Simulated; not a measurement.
# BIr: a trial structure relaxed

The task: take a trial cell of BIr to zero force and stress.

Computed with an electronic-structure code (DFT PBE, scalar-relativistic, plane waves, PAW, unless a step's input says otherwise).

## 1. The starting structure

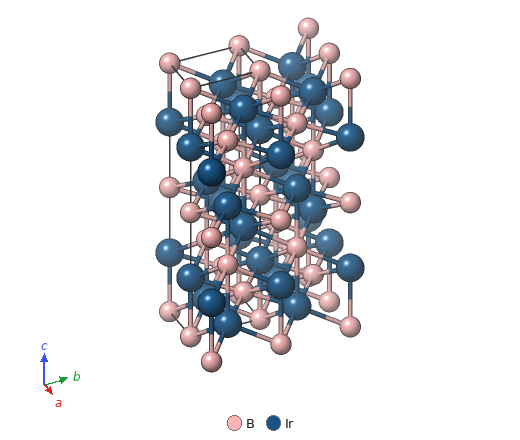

Start, viewed slightly off an axis; boron pink, iridium blue. 2×2×1 cells are drawn. Atoms on the faces are drawn again on the opposite ones. The cell drawn here is the conventional one.

As a file:

```xyz
4
Lattice="1.9365 1.1180 3.5238 -1.9365 1.1180 3.5238 0.0000 -2.2360 3.5238" Properties=species:S:1:pos:R:3 pbc="T T T"
B     0.0000    0.0000    5.2858
B     0.0000    0.0000    0.0000
Ir    0.0000    0.0000    8.0650
Ir    0.0000    0.0000    2.5065
```

Recipe of the guess: random cell by space group and Wyckoff sites (R-3m, No. 166). Its size is a rough estimate.

## 2. The guess as it stands, on a coarse mesh

File input.yaml:

```yaml
crystal:
  lattice:
    - [1.93646325, 1.11801758, 3.52383778]
    - [-1.93646325, 1.11801758, 3.52383778]
    - [0.0, -2.23603516, 3.52383778]
  atoms:
    - { symbol: B, position: [0.5, 0.5, 0.5] }
    - { symbol: B, position: [0.0, 0.0, 0.0] }
    - { symbol: Ir, position: [0.76290074, 0.76290074, 0.76290074] }
    - { symbol: Ir, position: [0.23709926, 0.23709926, 0.23709926] }
basis:
  ecutwfc: 420
kpoints:
  mp_grid: { grid: [6, 6, 6] }
hamiltonian:
  xc: pbe
scf:
  occupations: { method: gaussian, width: 0.1 }
  lower_state_search: "off"
output:
  forces: true
  stress: true
  eigenvalues: true
```

The run is started by

```sh
dft run input.yaml --threads 1 --pin off --max-ram 2560MiB --backend cpu --events-out ev --progress --plain --runs-dir out
```

The log of the run, cut to the lines that bear on the results:

```text
[...]
SCF converged after 6 iterations
Free energy (F): -24181.064202 eV
[...]
E sigma→0 (E₀):  -24181.061515 eV
Entropy (-TS):   -0.005374 eV (-1.344 meV/atom)
Fermi energy:    19.456093 eV
[...]
--- Forces (eV/Å), atoms counted from 1 ---
  atom   1  B      0.00000000     0.00000000    -0.00000000
  atom   2  B      0.00000000     0.00000000    -0.00000000
  atom   3  Ir     0.00000000     0.00000000    -2.60509770
  atom   4  Ir     0.00000000    -0.00000000     2.60509770
[...]
--- Stress (GPa, compression-positive) ---
      -23.448891       0.000000       0.000000
        0.000000     -23.448891       0.000000
       -0.000000       0.000000     -21.505423
  P = ⅓ Tr σ = -22.8011 GPa (-228.011 kbar)
--- Band table (eV; the first three rows and the last of 32) ---
  k-point 0: bands = ["-73.5181", "-73.4728", "-30.5255", "-30.5255", "-30.4635", "-30.2907", "-30.2907", "-30.2186", "6.3700", "11.8406", "11.8977", "11.8977", "13.5743", "13.5743", "15.6496", "18.2013", "18.2013", "18.9962", "19.4811", "19.4811", "21.4461", "21.4461", "21.4993", "23.6287"]
[...]
```

Run time: 2.1 s. Hardware: 1 thread of Intel Xeon Platinum 8259CL at 2.50GHz (Skylake/Cascade Lake), shared host; peak memory 0.39 GiB.

Read-out: pressure -22.8 GPa, largest force 2.61 eV/Å, gap on this mesh none (metal). A guess like this is first relaxed loosely on the coarse mesh.

## 3. Coarse relaxation

input.yaml: that of step 2 with these lines changed.

```diff
@@ -23 +23,6 @@
   eigenvalues: true
+relax:
+  adjacent_minimum: "off"
+  f_tol: 0.04
+  max_steps: 70
+  cell: { stress_tol: 0.4 }
```

The run is started by

```sh
dft run input.yaml --threads 1 --pin off --max-ram 2560MiB --backend cpu --events-out ev --progress --plain --runs-dir out
```

The log of the run:

```text
Warning: RAYON_NUM_THREADS=1 ignored (pool sized by the plan → 1); use --threads N
Engine: dft, x86_64-unknown-linux-gnu
Pseudopotentials: kind: paw
Pseudopotential: B, paw, valence charge 3, recommended cutoff 420 eV (normal), B.paw
Pseudopotential: Ir, paw, valence charge 17, recommended cutoff 420 eV (normal), Ir.paw
Functional definition: PBE
  parameter kappa = 0.804
  parameter beta = 0.06672455060314922
  exchange = pbe_x(kappa = kappa, mu = beta*pi^2/3)
  correlation = pbe_c(beta = beta)
Crystal: 4 atoms, lattice volume = 45.775 Å³
Basis set: ecut = 420 eV, 911 PW (Γ), exchange–correlation on 60×60×60 points (8 copies of the dense FFT grid, shifted against one another)
Bands: 24, of which v1, the nominal top of the filled ones, is band 20 counted from 1 (19 counted from 0)
Symmetry: 12 space group operations
Space group: R-3m (ITA 166), of the structure as read, at distance tolerance 3.6e-5 Å
k-points: 32 of 216
Non-local potential: B, projectors of the file, l = 0: 2, l = 1: 2, l = 2: 1
Non-local potential: Ir, projectors of the file, l = 0: 3, l = 1: 2, l = 2: 2, l = 3: 1
PAW form: soft (Blöchl's): semilocal exchange-correlation on the pseudo side does not see the compensation charge
PAW one-centre angular grid: B, 110 points (default); XC on 64 Gauss nodes
PAW one-centre angular grid: Ir, 590 points (default); XC on 64 Gauss nodes
Initial density: superposition of atomic densities (neutral atoms: chi_scale 0, normalization atom), corrected by the library's trained network
Initial wavefunctions: pseudopotential atomic-orbital guess
Functional: x = pbe(κ = 0.804, μ = 0.2195149727645171), c = pbe(β = 0.06672455060314922)
SCF iter   1: F=—  HF=-24181.061302 eV  |F-HF|=—  |Δ(HF+E_count)|=         —  Δρ=6.12e-3  dr2=6.00e-3  ethr=1.77e-3  ⟨swp⟩=4.8  Hψ=2816  notcnv=0
preconditioner: auto → Kerker (q_TF=auto, 2.668 Å⁻¹)  [metal: Δε(μ)=0.132 eV  Ē_g=6.860 eV  σ=0.100 eV  W_gap=0.49  n_scr=14 (ndim 8)  ℏωp=26.9 eV  f_vac=0.000  D(μ)=1.09/eV (n_scr^D=8)]
SCF iter   2: F=—  HF=-24181.063528 eV  |F-HF|=—  |Δ(HF+E_count)|=   2.23e-3  Δρ=3.46e-3  dr2=1.88e-3  ethr=1.50e-5  ⟨swp⟩=1.9  Hψ=1352  notcnv=0
SCF iter   3: F=—  HF=-24181.064187 eV  |F-HF|=—  |Δ(HF+E_count)|=   6.59e-4  Δρ=3.31e-4  dr2=2.65e-5  ethr=4.71e-6  ⟨swp⟩=2.7  Hψ=1166  notcnv=0
SCF iter   4: F=—  HF=-24181.064201 eV  |F-HF|=—  |Δ(HF+E_count)|=   1.48e-5  Δρ=6.79e-5  dr2=1.27e-6  ethr=6.61e-8  ⟨swp⟩=2.2  Hψ=1148  notcnv=0
iter 5 did not close the SCF: its close was put off for the readings that it lacked (scf_convergence_deferred on its scf_iter line)
SCF iter   5: F=-24181.064202 eV  HF=-24181.064202 eV  |F-HF|=1.09e-8  |Δ(HF+E_count)|=   1.50e-7  Δρ=9.94e-6  dr2=3.66e-8  ethr=3.18e-9  ⟨swp⟩=2.1  Hψ=1091  notcnv=0
SCF iter   6: F=-24181.064202 eV  HF=-24181.064202 eV  |F-HF|=6.77e-10  |Δ(HF+E_count)|=  2.33e-10  Δρ=1.53e-6  dr2=1.27e-9  ethr=9.16e-11  ⟨swp⟩=2.0  Hψ=2438  notcnv=0
SCF 1 converged in 6 iterations: F = -24181.064202 eV  dr2 = 1.27e-9
relax step   1: F+E_penalty+E_count = -24181.06420162 eV  Δ(F+E_penalty+E_count) = +0.000e0 eV  max|allowed force component| = 2.605e0 eV/Å  Δτ_max = 0.0000 Å  P = -22.801 GPa  Ω = 45.775 Å³  (6 SCF iters, dr2 threshold 1.00e-7 eV, accepted)
Crystal: 4 atoms, lattice volume = 40.576 Å³
Basis set: ecut = 420 eV, 773 PW (Γ), exchange–correlation on 60×60×60 points (8 copies of the dense FFT grid, shifted against one another)
Initial density: handed on by an earlier stage of this run
Initial wavefunctions: those handed on with the density
iter 1 solved again at ethr=7.43e-4 eV; its pass at ethr=3.10e-3 eV (dr2=2.97e-1 eV) is discarded
SCF iter   1: F=—  HF=-24181.930187 eV  |F-HF|=—  |Δ(HF+E_count)|=         —  Δρ=2.83e-2  dr2=2.99e-1  ethr=7.43e-4  ⟨swp⟩=1.0  Hψ=4241  notcnv=0
preconditioner: auto → none  [insulator: Δε(μ)=0.434 eV  Ē_g=7.823 eV  σ=0.100 eV  W_gap=1.00  n_scr=14 (ndim 8)  ℏωp=28.6 eV  f_vac=0.000  D(μ)=0.01/eV (n_scr^D=0)  ε∞_Penn≈14.3]
SCF iter   2: F=—  HF=-24181.852840 eV  |F-HF|=—  |Δ(HF+E_count)|=   7.73e-2  Δρ=1.09e-2  dr2=1.68e-2  ethr=7.43e-4  ⟨swp⟩=2.1  Hψ=1311  notcnv=0
SCF iter   3: F=—  HF=-24181.849522 eV  |F-HF|=—  |Δ(HF+E_count)|=   3.32e-3  Δρ=4.11e-3  dr2=1.82e-3  ethr=4.20e-5  ⟨swp⟩=2.2  Hψ=1261  notcnv=0
SCF iter   4: F=—  HF=-24181.849392 eV  |F-HF|=—  |Δ(HF+E_count)|=   1.30e-4  Δρ=1.01e-3  dr2=8.01e-5  ethr=4.54e-6  ⟨swp⟩=2.0  Hψ=1127  notcnv=0
SCF iter   5: F=—  HF=-24181.849412 eV  |F-HF|=—  |Δ(HF+E_count)|=   2.00e-5  Δρ=1.44e-4  dr2=2.56e-6  ethr=2.00e-7  ⟨swp⟩=2.5  Hψ=1244  notcnv=0
SCF iter   6: F=-24181.849413 eV  HF=-24181.849413 eV  |F-HF|=1.64e-9  |Δ(HF+E_count)|=   3.17e-7  Δρ=1.40e-5  dr2=2.01e-8  ethr=1.00e-9  ⟨swp⟩=5.1  Hψ=3222  notcnv=0
SCF 2 converged in 6 iterations: F = -24181.849413 eV  dr2 = 2.01e-8
relax step   2: F+E_penalty+E_count = -24181.84941277 eV  Δ(F+E_penalty+E_count) = -7.852e-1 eV  max|allowed force component| = 7.768e-1 eV/Å  Δτ_max = 0.1610 Å  P = +5.433 GPa  Ω = 40.576 Å³  energy of the carried Pulay correction = +4.595e-3 eV  (6 SCF iters, dr2 threshold 4.00e-7 eV, accepted)
Crystal: 4 atoms, lattice volume = 41.470 Å³
Basis set: ecut = 420 eV, 809 PW (Γ), exchange–correlation on 60×60×60 points (8 copies of the dense FFT grid, shifted against one another)
iter 1 solved again at ethr=4.16e-5 eV; its pass at ethr=3.10e-3 eV (dr2=1.66e-2 eV) is discarded
SCF iter   1: F=—  HF=-24181.875758 eV  |F-HF|=—  |Δ(HF+E_count)|=         —  Δρ=6.71e-3  dr2=1.69e-2  ethr=4.16e-5  ⟨swp⟩=1.0  Hψ=3781  notcnv=0
preconditioner: auto → none  [insulator: Δε(μ)=0.226 eV  Ē_g=7.678 eV  σ=0.100 eV  W_gap=0.89  n_scr=14 (ndim 8)  ℏωp=28.2 eV  f_vac=0.000  D(μ)=0.17/eV (n_scr^D=0)  ε∞_Penn≈14.5]
SCF iter   2: F=—  HF=-24181.871348 eV  |F-HF|=—  |Δ(HF+E_count)|=   4.41e-3  Δρ=2.68e-3  dr2=1.06e-3  ethr=4.16e-5  ⟨swp⟩=2.0  Hψ=1149  notcnv=0
SCF iter   3: F=—  HF=-24181.871148 eV  |F-HF|=—  |Δ(HF+E_count)|=   2.00e-4  Δρ=1.02e-3  dr2=1.21e-4  ethr=2.64e-6  ⟨swp⟩=2.2  Hψ=1195  notcnv=0
SCF iter   4: F=—  HF=-24181.871143 eV  |F-HF|=—  |Δ(HF+E_count)|=   5.68e-6  Δρ=2.41e-4  dr2=4.69e-6  ethr=3.03e-7  ⟨swp⟩=2.0  Hψ=1121  notcnv=0
iter 5 did not close the SCF: its close was put off for the readings that it lacked (scf_convergence_deferred on its scf_iter line)
SCF iter   5: F=-24181.871144 eV  HF=-24181.871144 eV  |F-HF|=4.92e-8  |Δ(HF+E_count)|=   1.42e-6  Δρ=3.29e-5  dr2=1.65e-7  ethr=1.17e-8  ⟨swp⟩=2.6  Hψ=1276  notcnv=0
SCF iter   6: F=-24181.871144 eV  HF=-24181.871144 eV  |F-HF|=1.56e-10  |Δ(HF+E_count)|=   1.01e-8  Δρ=3.87e-6  dr2=1.65e-9  ethr=4.13e-10  ⟨swp⟩=2.1  Hψ=2665  notcnv=0
SCF 3 converged in 6 iterations: F = -24181.871144 eV  dr2 = 1.65e-9
relax step   3: F+E_penalty+E_count = -24181.87114396 eV  Δ(F+E_penalty+E_count) = -2.173e-2 eV  max|allowed force component| = 3.332e-1 eV/Å  Δτ_max = 0.0359 Å  P = -2.188 GPa  Ω = 41.470 Å³  energy of the carried Pulay correction = +3.765e-3 eV  (6 SCF iters, dr2 threshold 4.00e-7 eV, accepted)
Crystal: 4 atoms, lattice volume = 41.205 Å³
iter 1 solved again at ethr=3.90e-6 eV; its pass at ethr=3.10e-3 eV (dr2=1.56e-3 eV) is discarded
SCF iter   1: F=—  HF=-24181.877511 eV  |F-HF|=—  |Δ(HF+E_count)|=         —  Δρ=2.12e-3  dr2=1.55e-3  ethr=3.90e-6  ⟨swp⟩=2.3  Hψ=3686  notcnv=0
preconditioner: auto → none  [insulator: Δε(μ)=0.264 eV  Ē_g=7.719 eV  σ=0.100 eV  W_gap=0.94  n_scr=14 (ndim 8)  ℏωp=28.3 eV  f_vac=0.000  D(μ)=0.11/eV (n_scr^D=0)  ε∞_Penn≈14.5]
SCF iter   2: F=—  HF=-24181.877104 eV  |F-HF|=—  |Δ(HF+E_count)|=   4.07e-4  Δρ=8.65e-4  dr2=1.02e-4  ethr=3.87e-6  ⟨swp⟩=2.0  Hψ=1149  notcnv=0
SCF iter   3: F=—  HF=-24181.877087 eV  |F-HF|=—  |Δ(HF+E_count)|=   1.76e-5  Δρ=3.30e-4  dr2=1.22e-5  ethr=2.56e-7  ⟨swp⟩=2.2  Hψ=1206  notcnv=0
SCF iter   4: F=—  HF=-24181.877086 eV  |F-HF|=—  |Δ(HF+E_count)|=   6.38e-7  Δρ=7.35e-5  dr2=4.30e-7  ethr=3.05e-8  ⟨swp⟩=2.1  Hψ=1130  notcnv=0
iter 5 did not close the SCF: its close was put off for the readings that it lacked (scf_convergence_deferred on its scf_iter line)
SCF iter   5: F=-24181.877086 eV  HF=-24181.877086 eV  |F-HF|=4.59e-9  |Δ(HF+E_count)|=   1.19e-7  Δρ=9.75e-6  dr2=1.43e-8  ethr=1.08e-9  ⟨swp⟩=2.3  Hψ=1241  notcnv=0
SCF iter   6: F=-24181.877086 eV  HF=-24181.877086 eV  |F-HF|=1.09e-11  |Δ(HF+E_count)|=  5.53e-10  Δρ=1.19e-6  dr2=1.75e-10  ethr=3.57e-11  ⟨swp⟩=1.7  Hψ=2289  notcnv=0
SCF 4 converged in 6 iterations: F = -24181.877086 eV  dr2 = 1.75e-10
relax step   4: F+E_penalty+E_count = -24181.87708626 eV  Δ(F+E_penalty+E_count) = -5.942e-3 eV  max|allowed force component| = 2.981e-3 eV/Å  Δτ_max = 0.0114 Å  P = +0.004 GPa  Ω = 41.205 Å³  energy of the carried Pulay correction = +4.010e-3 eV  (6 SCF iters, dr2 threshold 4.00e-7 eV, accepted)
Basis set: ecut = 420 eV, 809 PW (Γ), exchange–correlation on 54×54×54 points (8 copies of the dense FFT grid, shifted against one another)
Initial wavefunctions: pseudopotential atomic-orbital guess (no wavefunctions were taken with the density)
iter 1 solved again at ethr=3.92e-8 eV; its pass at ethr=3.10e-3 eV (dr2=1.57e-5 eV) is discarded
SCF iter   1: F=—  HF=-24181.873333 eV  |F-HF|=—  |Δ(HF+E_count)|=         —  Δρ=3.46e-4  dr2=7.54e-6  ethr=3.92e-8  ⟨swp⟩=3.0  Hψ=4955  notcnv=0
preconditioner: auto → none  [insulator: Δε(μ)=0.255 eV  Ē_g=7.722 eV  σ=0.100 eV  W_gap=0.93  n_scr=14 (ndim 8)  ℏωp=28.3 eV  f_vac=0.000  D(μ)=0.12/eV (n_scr^D=0)  ε∞_Penn≈14.5]
SCF iter   2: F=—  HF=-24181.873340 eV  |F-HF|=—  |Δ(HF+E_count)|=   7.27e-6  Δρ=1.64e-4  dr2=1.49e-6  ethr=1.88e-8  ⟨swp⟩=2.0  Hψ=1408  notcnv=0
SCF iter   3: F=—  HF=-24181.873339 eV  |F-HF|=—  |Δ(HF+E_count)|=   1.19e-6  Δρ=2.00e-5  dr2=4.94e-8  ethr=3.72e-9  ⟨swp⟩=2.3  Hψ=1275  notcnv=0
iter 4 did not close the SCF: its close was put off for the readings that it lacked (scf_convergence_deferred on its scf_iter line)
SCF iter   4: F=-24181.873339 eV  HF=-24181.873339 eV  |F-HF|=1.93e-9  |Δ(HF+E_count)|=   3.25e-8  Δρ=4.12e-6  dr2=1.50e-9  ethr=1.23e-10  ⟨swp⟩=3.0  Hψ=1422  notcnv=0
iter 5 did not close the SCF: its close was put off for the readings that it lacked (scf_convergence_deferred on its scf_iter line)
SCF iter   5: F=-24181.873339 eV  HF=-24181.873339 eV  |F-HF|=7.28e-12  |Δ(HF+E_count)|=   2.02e-9  Δρ=1.40e-7  dr2=2.81e-12  ethr=3.75e-12  ⟨swp⟩=2.2  Hψ=1121  notcnv=0
SCF iter   6: F=-24181.873339 eV  HF=-24181.873339 eV  |F-HF|=7.28e-12  |Δ(HF+E_count)|=  1.46e-11  Δρ=2.25e-8  dr2=7.48e-14  ethr=1.00e-12  ⟨swp⟩=2.0  Hψ=1912  notcnv=0
SCF 5 converged in 6 iterations: F = -24181.873339 eV  dr2 = 7.48e-14
relax step   5: F+E_penalty+E_count = -24181.87333888 eV  Δ(F+E_penalty+E_count) = +3.747e-3 eV  max|allowed force component| = 2.974e-3 eV/Å  Δτ_max = 0.0000 Å  P = -0.007 GPa  Ω = 41.205 Å³  stress off target by 2.10e-1 GPa  SCF on the basis re-selected at this cell (its energy is not comparable with the rows above)  (6 SCF iters)
basis re-selected at this cell: Δ(F+E_penalty+E_count) = +3.747e-3 eV, ΔP = -0.011 GPa vs the last step (what re-selecting the basis moved, of the pressure what is left beyond the Pulay correction that the steps carried, after the strain that the cell walked since its last selection, with what the two solves' SCF thresholds leave and, on support functions, any second-order correction that the steps lacked; it is no measure of the basis error at this ecutwfc). The dense FFT grid was sized anew with the basis: this SCF ran on 27×27×27 points, the steps before it on 30×30×30, so part of this shift can come from that change (see relax.cell in the input reference). This SCF's stress stands 2.10e-1 GPa from its target on what of the cell is left free (relax.cell.stress_tol is 4.00e-1 GPa) and its largest allowed force component is 2.97e-3 eV/Å (relax.f_tol is 4.00e-2 eV/Å): within both
SCF converged after 6 iterations
Free energy (F): -24181.873339 eV
Harris-Foulkes:  -24181.873339 eV  (|F-HF|=7.28e-12)
Internal energy: -24181.872726 eV  (E = F + TS)
E sigma→0 (E₀):  -24181.873032 eV
Entropy (-TS):   -0.000613 eV (-0.153 meV/atom)
Fermi energy:    22.274055 eV
--- Per-component energies (eV) ---
  E_band       = -220.091556
  E_kinetic    = 1340.756325
  E_local      = -2647.620709  (includes V_loc(G=0)·N_el)
  E_nonlocal   = 167.311143
  E_hartree    = 1032.891210
  E_xc         = -600.630355
  E_vxc        = -677.268491  (∫ρ·V_xc dr)
  E_paw        = -18603.828470  (= ΣΔE_a)
  E_vpaw       = -469.052385  (= ΣTr[D̂ρ^β])
  E_aug_tail   = 0.000147  (compensation charges beyond the density's cutoff)
  E_ewald      = -4870.752016
  E_smearing   = -0.000613  (= −TS)
  E_closure    = -0.000000  (closes the sum)
  Σ components = -24181.873339   (vs F -24181.873339, Δ=0.00e0)
--- Forces (eV/Å), atoms counted from 1 ---
  atom   1  B      0.00000000    -0.00000000    -0.00000000
  atom   2  B     -0.00000000     0.00000000    -0.00000000
  atom   3  Ir    -0.00000000    -0.00000000     0.00297426
  atom   4  Ir     0.00000000     0.00000000    -0.00297426
  max |Σ_I F_I| component: 4.34e-19 eV/Å
--- Stress (GPa, compression-positive) ---
       -0.115135       0.000000       0.000000
        0.000000      -0.115135      -0.000000
        0.000000      -0.000000       0.210233
  P = ⅓ Tr σ = -0.0067 GPa (-0.067 kbar)
--- Band table (eV; the first three rows and the last of 32) ---
  k-point 0: bands = ["-71.0951", "-71.0381", "-28.1385", "-28.1385", "-28.1325", "-27.8686", "-27.8686", "-27.7757", "7.9759", "13.4270", "13.6265", "13.6265", "15.4245", "15.4245", "18.9603", "20.7549", "20.7549", "21.1275", "22.9424", "22.9424", "23.5502", "23.5502", "24.0626", "26.3004"]
  k-point 1: bands = ["-71.0912", "-71.0418", "-28.1252", "-28.1218", "-28.1095", "-27.8916", "-27.8882", "-27.8006", "8.4817", "13.2790", "13.8083", "13.9860", "15.5523", "15.6175", "19.4313", "19.8120", "20.2614", "20.6229", "21.7596", "21.8880", "23.9804", "24.0330", "24.2291", "24.9741"]
  k-point 2: bands = ["-71.0806", "-71.0521", "-28.0856", "-28.0754", "-28.0461", "-27.9508", "-27.9405", "-27.8678", "9.8670", "12.6488", "14.8036", "14.9674", "15.9050", "16.1106", "17.8573", "19.1446", "19.1701", "19.4174", "20.0423", "20.2137", "23.0586", "24.5229", "24.8821", "26.1636"]
  k-point 31: bands = ["-71.0665", "-71.0665", "-28.0064", "-28.0064", "-28.0063", "-28.0063", "-27.9653", "-27.9652", "11.0865", "11.0869", "15.9447", "15.9447", "15.9455", "15.9455", "18.4613", "18.4613", "18.4619", "18.4619", "18.5185", "18.5191", "24.0160", "24.0167", "26.4542", "26.4542"]
--- Relaxed structure (4 steps of the walk, 4 accepted, 1 SCFs on fresh bases) ---
  F+E_penalty+E_count = -24181.87333888 eV   max|allowed force component| = 2.974e-3 eV/Å   (the final SCF, on the basis selected at the relaxed cell)
  cell:  # Å, volume = 41.2048 Å³
    - [1.8758520185514238, 1.0830236678705671, 3.380338050354954]
    - [-1.8758520185514238, 1.0830236678705671, 3.380338050354954]
    - [-1.0981387279541943e-33, -2.1660473357411347, 3.380338050354954]
  atoms:
    - { symbol: B, position: [0.4999999999999998, 0.4999999999999998, 0.4999999999999999] }
    - { symbol: B, position: [-1.3127531850434628e-18, -1.3127531850434628e-18, -1.3127531850434628e-18] }
    - { symbol: Ir, position: [0.7499906580823771, 0.7499906580823771, 0.7499906580823772] }
    - { symbol: Ir, position: [0.25000934191762264, 0.25000934191762264, 0.2500093419176227] }
```

Wall time 12 s (1 thread of Intel Xeon Platinum 8259CL at 2.50GHz (Skylake/Cascade Lake), shared host); peak memory 0.41 GiB.

Relaxation path:

```csv
step,energy from step 1 (eV/cell),largest force component (eV/Å),pressure (GPa),volume (Å³)
1,0.0000,2.6051,-22.80,45.77
2,-0.7852,0.7768,5.43,40.58
3,-0.8069,0.3332,-2.19,41.47
4,-0.8129,0.0030,0.00,41.20
5,-0.8091,0.0030,-0.01,41.20
```

Step 1 is the start. Step 5 repeats the geometry before it on a plane-wave basis chosen anew for that cell, so its energy need not be comparable with the rows above.

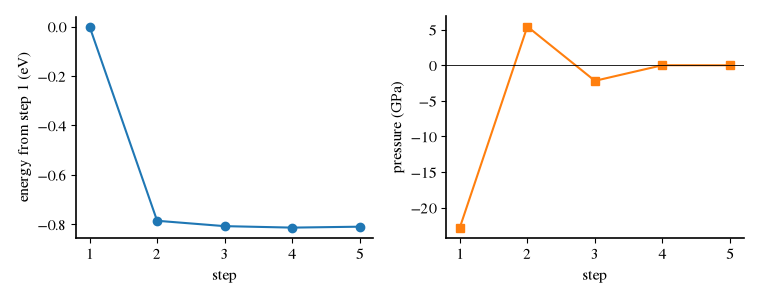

Energy and pressure along the relaxation.

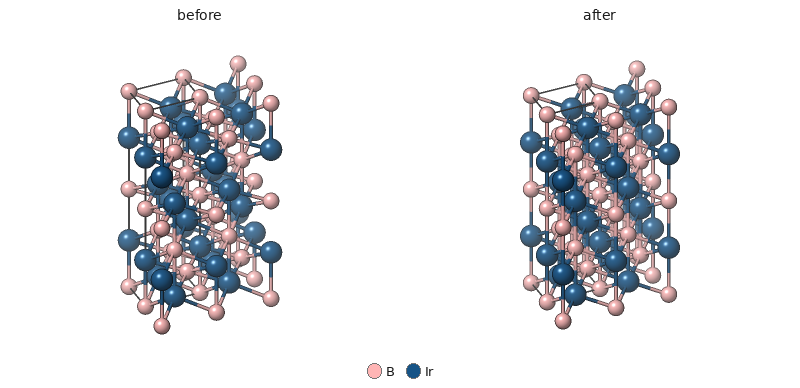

Before and after, at one scale.

Lengths and angles in the start's conventional setting:

|  | before | after | change |
| --- | --- | --- | --- |
| a (Å) | 3.873 | 3.752 | -3.1 % |
| b (Å) | 3.873 | 3.752 | -3.1 % |
| c (Å) | 10.572 | 10.141 | -4.1 % |
| volume (Å³/atom) | 11.44 | 10.30 | -10.0 % |
| shortest distance (Å) | 2.357 | 2.325 | -1.3 % |
| space group (0.01 Å) | R-3m | R-3m | same |

Forces and stress were held to the start's 12 operations: a distortion of lower symmetry was not tested.

[end of part 1 of 2]
